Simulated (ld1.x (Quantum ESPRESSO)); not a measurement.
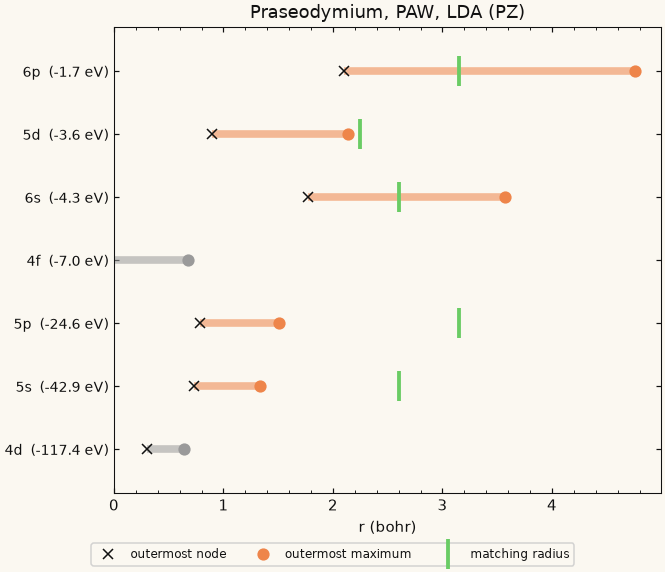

Fig. 1: Outer shells of the all-electron reference atom: each bar runs from the outermost node (or the nucleus) to the outermost maximum of u(r); the tick is the radius chosen for the pseudo-wave. Shells without a tick have no pseudo-wave of their own. Levels, nodes and maxima are from ld1.x, scalar-relativistic.

- Radii against the shells: 5s: 2.60 bohr, outside the maximum; 5p: 3.15 bohr, outside the maximum; 6s: 2.60 bohr, between node and maximum; 5d: 2.25 bohr, outside the maximum; 6p: 3.15 bohr, between node and maximum. The p channel couldn't be tested for ghost states or cutoffs, since the overlap operator isn't positive definite there.

## Pr: pseudopotential generation (part 1 of 2)

Praseodymium (Pr, Z = 59), core [Kr] 4d10 4f2, reference valence 5s2 5p6 5d1 6s1.5 6p0.5, valence charge 11. Computed at this level: PAW potential, LDA (PZ), scalar-relativistic, made with ld1.x (Quantum ESPRESSO) 7.5.

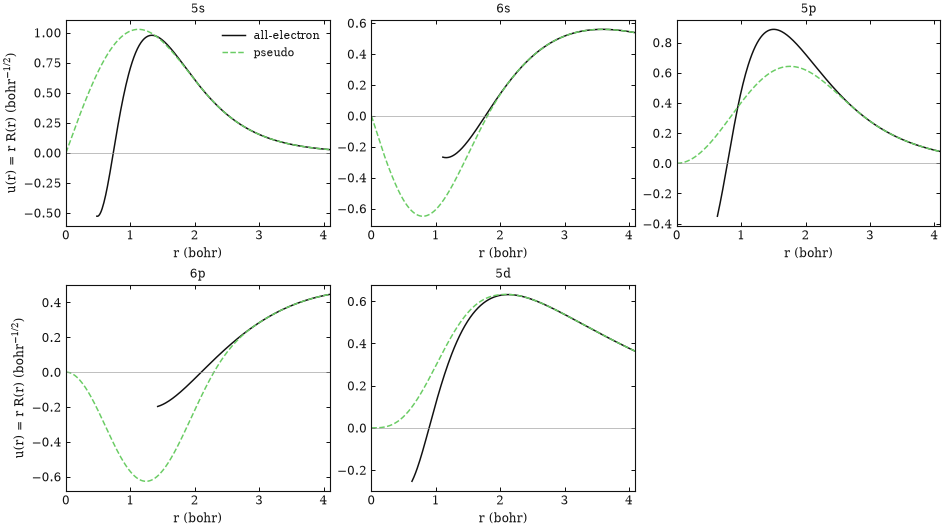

Fig. 2: All-electron valence functions (solid) with their pseudo partners (dashed). The innermost oscillations of some all-electron curves aren't drawn. Reference configuration 5s2 5p6 5d1 6s1.5 6p0.5.

- Matching radii: 5s at 2.60 bohr; 6s at 2.60 bohr; 5p at 3.15 bohr; 6p at 3.15 bohr; 5d at 2.25 bohr. The curves merge smoothly, so the plot gives these only roughly.
- Nodes of the pseudo-waves: 5s has no node; 6s has a node at about 1.8 bohr; 5p has no node; 6p has a node at about 2.3 bohr; 5d has no node. A node in 6s and 6p is allowed, since a lower shell of the same l is also in the valence. The potential isn't sound: its overlap operator has a negative eigenvalue, -0.33.

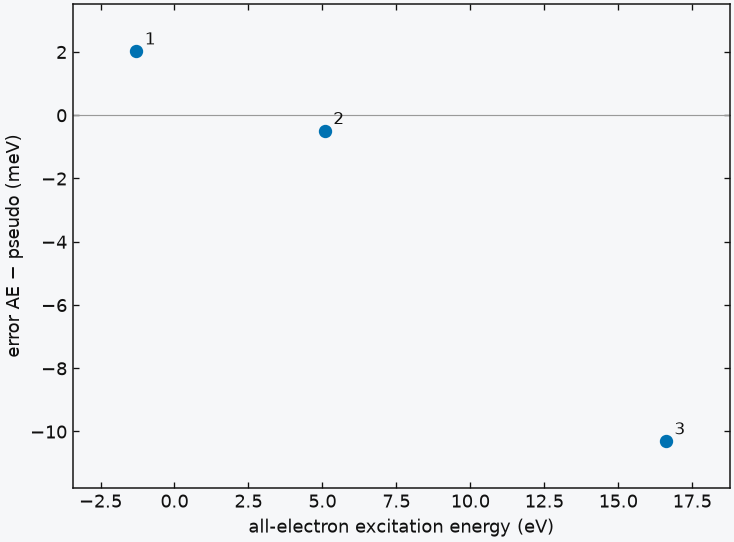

Fig. 3: Errors, all-electron minus pseudo, of the energies of valence configurations relative to the unpolarised reference 5s2 5p6 5d1 6s1.5 6p0.5. Points: 1 = 5s2 5p6 5d1 6s2 6p0; 2 = 5s2 5p6 5d1 6s1 6p0; 3 = 5s2 5p6 5d1 6s0 6p0. Not all tests gave a result: test run stopped at test 4 of 9 (negative rho).

- Worst configuration: 5s2 5p6 5d1 6s0 6p0 (charge +2): the error is -10 meV on an all-electron energy of +16.61 eV relative to the reference, or 0.062 %.
- Configurations within 10 meV and within 50 meV: 2 and 3 of 3.

These pictures come from the run below.

**Input**
```
 &input
   title='Pr', zed=59., rel=1, dft='PZ', iswitch=3,
   config='[Xe] 4f2 5d1 5f-2 6s1.5 6p0.5',
   nld=4, rlderiv=3.40, eminld=-5.0, emaxld=5.0, deld=0.02
 /
 &inputp
   pseudotype=3, lpaw=.true., tm=.true., lloc=-1, rcloc=2.00,
   nlcc=.true., new_core_ps=.true., rcore=2.05,
   which_augfun='GAUSS', rmatch_augfun=1.55,
   file_pseudopw='Pr.UPF', file_wfcaegen='ae.wfc', file_wfcncgen='nc.wfc', file_beta='beta', file_chi='chi', file_wfcusgen='us.wfc'
 /
7
5S  1  0   2.00   0.00  2.05  2.60  0.0
6S  2  0   1.50   0.00  2.05  2.60  0.0
5P  2  1   6.00   0.00  2.30  3.15  0.0
6P  3  1   0.50   0.00  2.30  3.15  0.0
5D  3  2   1.00   0.00  1.85  2.25  0.0
5D  3  2   0.00   0.05  1.85  2.25  0.0
5F  4  3  -2.00   0.30  1.90  2.30  0.0
 &test
   configts(1)='5s2 5p6 5d1 6s1.5 6p0.5'
 /
```

**Input of the test run**
```
 &input
   title='Pr', zed=59., rel=1, dft='PZ', iswitch=2,
   config='[Xe] 4f2 5d1 5f-2 6s1.5 6p0.5'
 /
 &test
   file_pseudo='Pr.UPF', nconf=10,
   configts(1)='5s2 5p6 5d1 6s1.5 6p0.5',
   configts(2)='5s2 5p6 5d1 6s2 6p0',
   configts(3)='5s2 5p6 5d1 6s1 6p0',
   configts(4)='5s2 5p6 5d1 6s0 6p0',
   configts(5)='5s1 5p6 5d1 6s2 6p0',
   configts(6)='5s2 5p6 5d0 6s2 6p1',
   configts(7)='5s2 5p6 5d2 6s0 6p0',
   configts(8)='5s2 5p6 5d1 6s0 6p1',
   configts(9)='5s2 5p6 5d1 6s1.5 6p0.5', lsdts(9)=1,
   configts(10)='5s2 5p6 5d1 6s2 6p0', lsdts(10)=1
 /
```

Run as:
```bash
ld1.x < Pr.in > Pr.out
```

**Log**
```
     Program LD1 v.7.5

     !!!!!!!!!!!!!!!!!!! WARNING !!!!!!!!!!!!!!!!!!!!!!!
     Message from routine ld1_readin:
     US requires at least two energies per channel 5F
     !!!!!!!!!!!!!!!!!!!!!!!!!!!!!!!!!!!!!!!!!!!!!!!!!!!
     --------------------------- All-electron run ----------------------------

     Pr
     scalar relativistic calculation

     atomic number is 59.00
     dft =PZ   lsd =0 sic =0 latt =0  beta=0.20 tr2=1.0E-14
     Exchange-correlation= PZ
                           (   1   1   0   0   0   0   0)
     mesh =1255 r(mesh) =  99.23220 a.u. xmin = -7.00 dx = 0.01250
     1 Ry =  13.60569312 eV, c = 137.03599908

     n l     nl                  e(Ry)          e(Ha)          e(eV)
     1 0     1S 1( 2.00)     -3070.9022     -1535.4511    -41781.7534
     2 0     2S 1( 2.00)      -494.5529      -247.2764     -6728.7344
     2 1     2P 1( 6.00)      -442.7716      -221.3858     -6024.2149
     3 0     3S 1( 2.00)      -107.1339       -53.5670     -1457.6313
     3 1     3P 1( 6.00)       -90.7331       -45.3666     -1234.4871
     4 0     4S 1( 2.00)       -21.6956       -10.8478      -295.1836
     4 1     4P 1( 6.00)       -16.3213        -8.1607      -222.0627
     3 2     3D 1(10.00)       -67.6461       -33.8231      -920.3725
     5 0     5S 1( 2.00)        -3.1526        -1.5763       -42.8929
     5 1     5P 1( 6.00)        -1.8107        -0.9054       -24.6365
     4 2     4D 1(10.00)        -8.6291        -4.3145      -117.4044
     4 3     4F 1( 2.00)        -0.5169        -0.2584        -7.0327
     5 2     5D 1( 1.00)        -0.2657        -0.1328        -3.6146
     6 0     6S 1( 1.50)        -0.3161        -0.1580        -4.3004
     6 1     6P 1( 0.50)        -0.1247        -0.0624        -1.6972

     final scf error:  1.4E-15 reached in  40 iterations

     Etot =  -18461.028800 Ry,   -9230.514400 Ha, -251175.092594 eV

     Ekin =   19603.491928 Ry,    9801.745964 Ha,  266719.095309 eV
     Encl =  -44775.300862 Ry,  -22387.650431 Ha, -609199.003018 eV
     Eh   =    7128.090984 Ry,    3564.045492 Ha,   96982.618486 eV
     Exc  =    -417.310851 Ry,    -208.655425 Ha,   -5677.803371 eV

     normalization and overlap integrals

     s(1S/1S) =  1.000000  <r> =   0.0241  <r2> =    0.0008  r(max) =   0.0153
     s(2S/2S) =  1.000000  <r> =   0.1031  <r2> =    0.0126  r(max) =   0.0872
     s(2P/2P) =  1.000000  <r> =   0.0906  <r2> =    0.0100  r(max) =   0.0705
     s(3S/3S) =  1.000000  <r> =   0.2727  <r2> =    0.0850  r(max) =   0.2491
     s(3P/3P) =  1.000000  <r> =   0.2707  <r2> =    0.0849  r(max) =   0.2429
     s(4S/4S) =  1.000000  <r> =   0.6217  <r2> =    0.4362  r(max) =   0.5755
     s(4P/4P) =  1.000000  <r> =   0.6581  <r2> =    0.4925  r(max) =   0.6050
     s(3D/3D) =  1.000000  <r> =   0.2477  <r2> =    0.0723  r(max) =   0.2014
     s(5S/5S) =  1.000000  <r> =   1.4789  <r2> =    2.4590  r(max) =   1.3297
     s(5P/5P) =  1.000000  <r> =   1.7192  <r2> =    3.3539  r(max) =   1.5068
     s(4D/4D) =  1.000000  <r> =   0.7234  <r2> =    0.6070  r(max) =   0.6360
     s(4F/4F) =  1.000000  <r> =   1.0437  <r2> =    1.4401  r(max) =   0.6770
     s(5D/5D) =  1.000000  <r> =   2.8600  <r2> =    9.8694  r(max) =   2.1382
     s(6S/6S) =  1.000000  <r> =   4.1913  <r2> =   19.9042  r(max) =   3.5696
     s(6P/6P) =  1.000000  <r> =   5.7048  <r2> =   37.2299  r(max) =   4.7586

     ------------------------ End of All-electron run ------------------------

     --------------------- Generating PAW atomic setup --------------------

      Generating local potential from pseudized AE potential:
      Matching radius rcloc =   2.0000

      Local pseudo, rcloc= 2.009 Estimated cut-off energy=     6.16 Ry

      Computing core charge for nlcc:

       r > 2.06 : true rho core
      Core charge pseudized with two Bessel functions
      Integrated core pseudo-charge :   1.56
      Wfc-us  5S rcutus= 2.579  Estimated cut-off energy=     8.50 Ry
      Wfc-us  6S rcutus= 2.579  Estimated cut-off energy=    17.30 Ry
      Wfc-us  5P rcutus= 3.150  Estimated cut-off energy=     8.86 Ry
      Wfc-us  6P rcutus= 3.150  Estimated cut-off energy=    16.62 Ry
      Wfc-us  5D rcutus= 2.276  Estimated cut-off energy=    21.56 Ry
      Wfc-us  5D rcutus= 2.276  Estimated cut-off energy=    22.20 Ry
      Wfc-us  5F rcutus= 2.276  Estimated cut-off energy=    26.19 Ry

     Required augmentation: GAUSS   radius:    1.550000
     Message from routine us2paw:
     GAUSS augmentation functions are ususally harder than BESSEL; use BESSEL instead unless you have discontinuity in local potential

     Estimated PAW energy = -471.428943 Ryd

     The PAW screened D coefficients
     5.33027     4.02771     0.00000     0.00000     0.00000     0.00000
     0.00000
     4.02771     2.50317     0.00000     0.00000     0.00000     0.00000
     0.00000
     0.00000     0.00000    -0.34158     1.13184     0.00000     0.00000
     0.00000
     0.00000     0.00000     1.13184     1.07537     0.00000     0.00000
     0.00000
     0.00000     0.00000     0.00000     0.00000     0.26377     0.22336
     0.00000
     0.00000     0.00000     0.00000     0.00000     0.22336     0.18974
     0.00000
     0.00000     0.00000     0.00000     0.00000     0.00000     0.00000
     0.10992

     The PAW descreened D coefficients (US)
     1.76799    -0.49130     0.00000     0.00000     0.00000     0.00000
     0.00000
    -0.49130    -0.89118     0.00000     0.00000     0.00000     0.00000
     0.00000
     0.00000     0.00000     5.23343    -1.73864     0.00000     0.00000
     0.00000
     0.00000     0.00000    -1.73864    -3.06766     0.00000     0.00000
     0.00000
     0.00000     0.00000     0.00000     0.00000     0.07028     0.07044
     0.00000
     0.00000     0.00000     0.00000     0.00000     0.07044     0.06966
     0.00000
     0.00000     0.00000     0.00000     0.00000     0.00000     0.00000
     3.04305

     ------------------- End of pseudopotential generation -------------------
```

(Continued in part 2.) Outcome of the run: generated, but the overlap operator is not positive, so unusable.

Run time: the calculation behind this took 2 s of wall time on one thread (processor not recorded).
